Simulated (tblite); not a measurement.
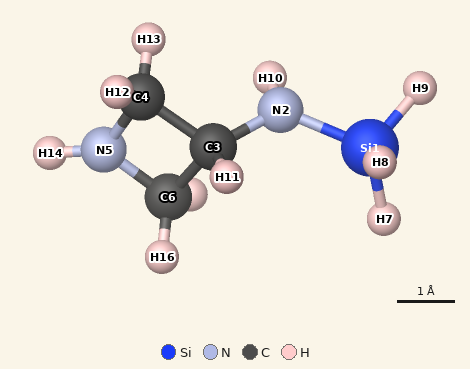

Figure 1. The structure as given in the input (ball-and-stick view, seen at a tilt; atoms are numbered from 1 in the order of the input). Bond lengths as drawn: C–C 1.55 Å, C–H 1.09 to 1.10 Å, C–N 1.43 Å, H–N 1.00 to 1.01 Å, H–Si 1.46 to 1.47 Å and N–Si 1.72 Å.

**Run report: C3H10N2Si, saddle-point search**

The run: saddle-point search of C3H10N2Si, SMILES [SiH3]NC1CNC1. Method and program: GFN2-xTB saddle search (eigenvector following) and harmonic vibrations, gas phase (tblite 0.8.0).

### The program's output
```
step      E/eV     max force
  0    -519.23536   0.0277
  1    -519.23791   0.0862
  2    -519.23681   0.0346
  3    -519.23774   0.0169
  4    -519.23817   0.0498
  5    -519.23806   0.0051
  6    -519.23821   0.0085
  7    -519.23822   0.0000
lowest wavenumbers (cm-1): -648.6 58.1 120.9 127.8 224.3 366.1
```

### Trajectory as extended XYZ (Å, eV, eV/Å), 8 frames, from step=0 to step=7
```
16
Properties=species:S:1:pos:R:3:forces:R:3 step=0 energy=-519.23536
Si    2.5212   -0.1801   -0.0125    0.0070  -0.0040   0.0000
N     0.9514    0.3081   -0.5158   -0.0210   0.0020  -0.0060
C    -0.1951    0.2645    0.3308    0.0030   0.0000  -0.0150
C    -1.4240    1.0803   -0.1326   -0.0080   0.0080   0.0000
N    -2.1895   -0.1295   -0.0700    0.0210   0.0080  -0.0060
C    -1.1015   -0.9944    0.2748    0.0040  -0.0120  -0.0030
H     2.6616   -1.6052    0.3270   -0.0010  -0.0060   0.0010
H     2.8278    0.6126    1.1779   -0.0010   0.0030   0.0020
H     3.3718    0.1438   -1.1544    0.0040   0.0000  -0.0040
H     0.6989    0.1648   -1.4830   -0.0050   0.0010   0.0000
H     0.1190    0.5063    1.3456    0.0090   0.0040   0.0100
H    -1.7442    1.8792    0.5480    0.0030  -0.0020   0.0120
H    -1.3131    1.5050   -1.1422   -0.0030   0.0000   0.0080
H    -3.1623   -0.3059   -0.2008   -0.0080  -0.0090  -0.0250
H    -0.8110   -1.7079   -0.5127   -0.0040   0.0050   0.0160
H    -1.2109   -1.5415    1.2198    0.0000   0.0030   0.0100
16
Properties=species:S:1:pos:R:3:forces:R:3 step=1 energy=-519.23791
Si    2.5132   -0.1907   -0.0259   -0.0040   0.0010   0.0000
N     0.9447    0.3215   -0.5116   -0.0010  -0.0020  -0.0010
C    -0.1947    0.2781    0.3455   -0.0060  -0.0020  -0.0060
C    -1.4281    1.0826   -0.1256   -0.0150   0.0010   0.0000
N    -2.1751   -0.1406   -0.1033   -0.0260  -0.0150  -0.0080
C    -1.0907   -0.9886    0.2947   -0.0170  -0.0090  -0.0090
H     2.6394   -1.6201    0.3024   -0.0010   0.0010   0.0000
H     2.8384    0.5901    1.1678   -0.0010  -0.0010  -0.0020
H     3.3581    0.1306   -1.1730    0.0010   0.0000  -0.0010
H     0.6811    0.1809   -1.4764    0.0000   0.0000   0.0030
H     0.1271    0.5288    1.3561    0.0010   0.0000   0.0010
H    -1.7739    1.8584    0.5711    0.0060  -0.0160  -0.0120
H    -1.3059    1.5355   -1.1213   -0.0060  -0.0060   0.0170
H    -3.1370   -0.3353   -0.2929    0.0840   0.0150   0.0120
H    -0.7720   -1.7238   -0.4615   -0.0130   0.0220   0.0260
H    -1.2244   -1.5075    1.2540   -0.0010   0.0100  -0.0200
16
Properties=species:S:1:pos:R:3:forces:R:3 step=2 energy=-519.23681
Si    2.5151   -0.1873   -0.0174    0.0030  -0.0020  -0.0010
N     0.9494    0.3200   -0.5163   -0.0090   0.0000  -0.0020
C    -0.1941    0.2740    0.3346    0.0030   0.0000  -0.0050
C    -1.4280    1.0811   -0.1304    0.0000   0.0030   0.0010
N    -2.1817   -0.1363   -0.0817    0.0180   0.0090  -0.0010
C    -1.0923   -0.9909    0.2827    0.0060  -0.0020   0.0010
H     2.6399   -1.6152    0.3174    0.0010  -0.0020  -0.0010
H     2.8298    0.5978    1.1760    0.0000   0.0010   0.0010
H     3.3688    0.1313   -1.1584    0.0010   0.0010  -0.0030
H     0.6928    0.1802   -1.4829   -0.0030  -0.0010   0.0000
H     0.1231    0.5209    1.3474    0.0040   0.0020   0.0060
H    -1.7593    1.8698    0.5568    0.0000   0.0020   0.0100
H    -1.3166    1.5166   -1.1348    0.0010   0.0030   0.0000
H    -3.1491   -0.3234   -0.2342   -0.0260  -0.0090  -0.0210
H    -0.7901   -1.7120   -0.4923    0.0020  -0.0050   0.0030
H    -1.2078   -1.5267    1.2335   -0.0020   0.0000   0.0130
16
Properties=species:S:1:pos:R:3:forces:R:3 step=3 energy=-519.23774
Si    2.5113   -0.1924   -0.0227   -0.0010   0.0000   0.0000
N     0.9470    0.3271   -0.5144   -0.0020  -0.0010   0.0000
C    -0.1939    0.2805    0.3405   -0.0010  -0.0010  -0.0020
C    -1.4302    1.0819   -0.1280   -0.0040   0.0010   0.0010
N    -2.1756   -0.1415   -0.0950   -0.0010  -0.0020  -0.0030
C    -1.0869   -0.9882    0.2909   -0.0040  -0.0020  -0.0020
H     2.6283   -1.6223    0.3068    0.0010   0.0000  -0.0010
H     2.8347    0.5869    1.1724    0.0000   0.0000  -0.0010
H     3.3632    0.1245   -1.1657    0.0000   0.0010  -0.0020
H     0.6860    0.1892   -1.4802   -0.0010  -0.0010   0.0010
H     0.1260    0.5315    1.3516    0.0010   0.0000   0.0020
H    -1.7724    1.8615    0.5653    0.0010  -0.0050   0.0000
H    -1.3146    1.5284   -1.1270    0.0000   0.0000   0.0050
H    -3.1385   -0.3366   -0.2705    0.0160   0.0020  -0.0050
H    -0.7726   -1.7178   -0.4715   -0.0020   0.0040   0.0100
H    -1.2117   -1.5128    1.2475   -0.0030   0.0030  -0.0010
16
Properties=species:S:1:pos:R:3:forces:R:3 step=4 energy=-519.23817
Si    2.5105   -0.1936   -0.0298    0.0030   0.0010   0.0000
N     0.9427    0.3246   -0.5104   -0.0040   0.0010  -0.0020
C    -0.1945    0.2819    0.3498   -0.0020   0.0000  -0.0010
C    -1.4291    1.0830   -0.1237   -0.0050   0.0020  -0.0020
N    -2.1699   -0.1435   -0.1119   -0.0250  -0.0100  -0.0040
C    -1.0879   -0.9865    0.3006   -0.0090  -0.0060  -0.0010
H     2.6330   -1.6240    0.2949    0.0000  -0.0030   0.0010
H     2.8405    0.5833    1.1648    0.0000   0.0010   0.0000
H     3.3537    0.1274   -1.1783    0.0000   0.0000   0.0000
H     0.6759    0.1849   -1.4744    0.0000   0.0000   0.0010
H     0.1293    0.5354    1.3590    0.0000   0.0000  -0.0010
H    -1.7821    1.8518    0.5767    0.0010  -0.0050  -0.0060
H    -1.3047    1.5434   -1.1152   -0.0020  -0.0030   0.0080
H    -3.1263   -0.3434   -0.3193    0.0480   0.0090   0.0100
H    -0.7617   -1.7271   -0.4459   -0.0060   0.0080   0.0100
H    -1.2293   -1.4974    1.2631    0.0010   0.0060  -0.0140
16
Properties=species:S:1:pos:R:3:forces:R:3 step=5 energy=-519.23806
Si    2.5106   -0.1933   -0.0258    0.0000   0.0000   0.0000
N     0.9451    0.3268   -0.5130    0.0000  -0.0010   0.0000
C    -0.1940    0.2816    0.3443    0.0000   0.0000   0.0000
C    -1.4300    1.0824   -0.1261    0.0000   0.0000   0.0010
N    -2.1727   -0.1426   -0.1021    0.0010   0.0010   0.0000
C    -1.0868   -0.9873    0.2951    0.0000   0.0000   0.0000
H     2.6287   -1.6235    0.3019    0.0010   0.0000  -0.0010
H     2.8369    0.5849    1.1692    0.0000   0.0000  -0.0010
H     3.3594    0.1248   -1.1708    0.0000   0.0000  -0.0010
H     0.6816    0.1883   -1.4780   -0.0010  -0.0010   0.0000
H     0.1277    0.5338    1.3545    0.0000   0.0000   0.0010
H    -1.7771    1.8569    0.5704    0.0000  -0.0010   0.0010
H    -1.3112    1.5349   -1.1217    0.0010   0.0010   0.0010
H    -3.1321   -0.3403   -0.2916    0.0000  -0.0010  -0.0050
H    -0.7675   -1.7215   -0.4602    0.0010  -0.0010   0.0020
H    -1.2185   -1.5058    1.2540   -0.0020   0.0010   0.0020
16
Properties=species:S:1:pos:R:3:forces:R:3 step=6 energy=-519.23821
Si    2.5108   -0.1930   -0.0298    0.0000   0.0000   0.0000
N     0.9425    0.3237   -0.5106    0.0000   0.0000   0.0000
C    -0.1945    0.2811    0.3499   -0.0010   0.0000   0.0000
C    -1.4289    1.0831   -0.1230   -0.0010   0.0000  -0.0010
N    -2.1698   -0.1432   -0.1126   -0.0030  -0.0010  -0.0010
C    -1.0887   -0.9868    0.3001   -0.0020  -0.0010   0.0000
H     2.6341   -1.6229    0.2975    0.0000   0.0000   0.0000
H     2.8411    0.5863    1.1633    0.0000   0.0000   0.0000
H     3.3534    0.1264   -1.1792    0.0000   0.0000   0.0000
H     0.6755    0.1832   -1.4744    0.0000   0.0000   0.0000
H     0.1297    0.5339    1.3592    0.0000   0.0000   0.0000
H    -1.7818    1.8511    0.5781    0.0000  -0.0010  -0.0010
H    -1.3044    1.5445   -1.1138    0.0000  -0.0010   0.0020
H    -3.1252   -0.3426   -0.3204    0.0080   0.0020   0.0020
H    -0.7630   -1.7273   -0.4461   -0.0010   0.0010   0.0020
H    -1.2309   -1.4976    1.2620    0.0000   0.0010  -0.0020
16
Properties=species:S:1:pos:R:3:forces:R:3 step=7 energy=-519.23822
Si    2.5109   -0.1930   -0.0298    0.0000   0.0000   0.0000
N     0.9425    0.3236   -0.5107    0.0000   0.0000   0.0000
C    -0.1945    0.2810    0.3498    0.0000   0.0000   0.0000
C    -1.4288    1.0831   -0.1230    0.0000   0.0000   0.0000
N    -2.1698   -0.1431   -0.1124    0.0000   0.0000   0.0000
C    -1.0887   -0.9868    0.3000    0.0000   0.0000   0.0000
H     2.6343   -1.6228    0.2977    0.0000   0.0000   0.0000
H     2.8410    0.5865    1.1632    0.0000   0.0000   0.0000
H     3.3534    0.1265   -1.1792    0.0000   0.0000   0.0000
H     0.6756    0.1831   -1.4745    0.0000   0.0000   0.0000
H     0.1297    0.5338    1.3591    0.0000   0.0000   0.0000
H    -1.7817    1.8511    0.5780    0.0000   0.0000   0.0000
H    -1.3044    1.5443   -1.1138    0.0000   0.0000   0.0000
H    -3.1251   -0.3425   -0.3201    0.0000   0.0000   0.0000
H    -0.7633   -1.7272   -0.4463    0.0000   0.0000   0.0000
H    -1.2309   -1.4977    1.2618    0.0000   0.0000   0.0000
```

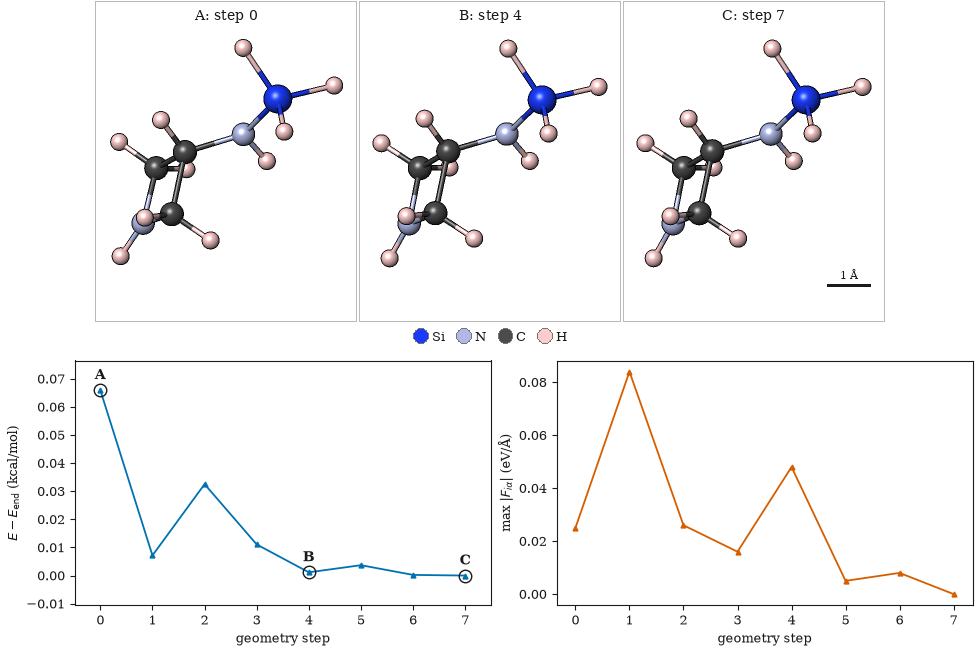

Figure 2. Frames of the saddle-point search (ball-and-stick view, seen at a tilt) above the curves, on which the letters mark them (steps are counted from 0).

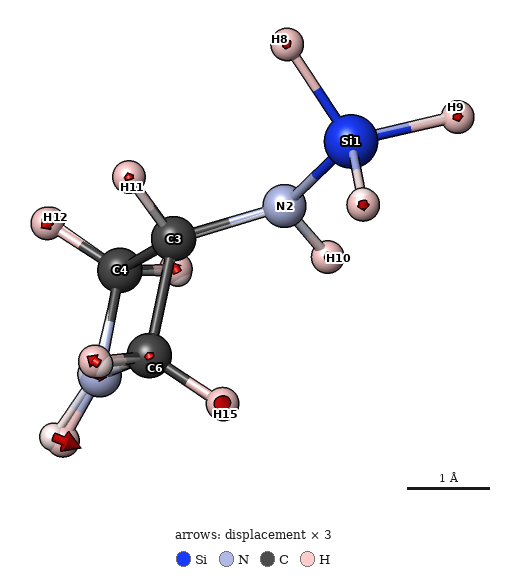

Figure 3. Start (faint) and end (solid) with the displacements as red arrows, magnified 3 times (ball-and-stick view, seen at a tilt). The two geometries are laid on each other by the best rigid fit. The energy falls by 0.07 kcal/mol in 7 geometry steps. The largest force component goes from 0.025 to under 0.0001 eV/Å. The atom that moves furthest after the best rigid fit is H14 (0.13 Å). By element the largest moves are H 0.13 Å, N 0.05 Å, C 0.03 Å, Si 0.02 Å. (Atoms are counted from 1 in the order of the input.)

This output came from the following input.

### Input file
```
{"job": {"xc": "GFN2-xTB", "basis": "xTB", "kind": "saddle"}, "charge": 0, "multiplicity": 1}
Si     2.521179    -0.180068    -0.012547
N      0.951375     0.308063    -0.515781
C     -0.195078     0.264456     0.330844
C     -1.424031     1.080287    -0.132587
N     -2.189522    -0.129451    -0.069986
C     -1.101485    -0.994359     0.274805
H      2.661592    -1.605152     0.327025
H      2.827837     0.612573     1.177937
H      3.371771     0.143767    -1.154430
H      0.698949     0.164780    -1.482994
H      0.118960     0.506264     1.345604
H     -1.744191     1.879159     0.548046
H     -1.313135     1.504965    -1.142183
H     -3.162327    -0.305870    -0.200781
H     -0.810997    -1.707892    -0.512747
H     -1.210896    -1.541521     1.219775
```

The first line tells a small driver script what to run in tblite; the rest is the geometry in Å.

Run as:
```bash
OMP_NUM_THREADS=1 python <driver script> task.json out
```

### Summary

```csv
quantity,value
outcome,converged
total energy,−519.2382 eV
point group,C1
hardware,"1 CPU thread, shared host"
wall time,1.7 s
peak memory,0.19 GiB
```

Hardware: one thread of Arm Neoverse V2. The machine was shared with other jobs.
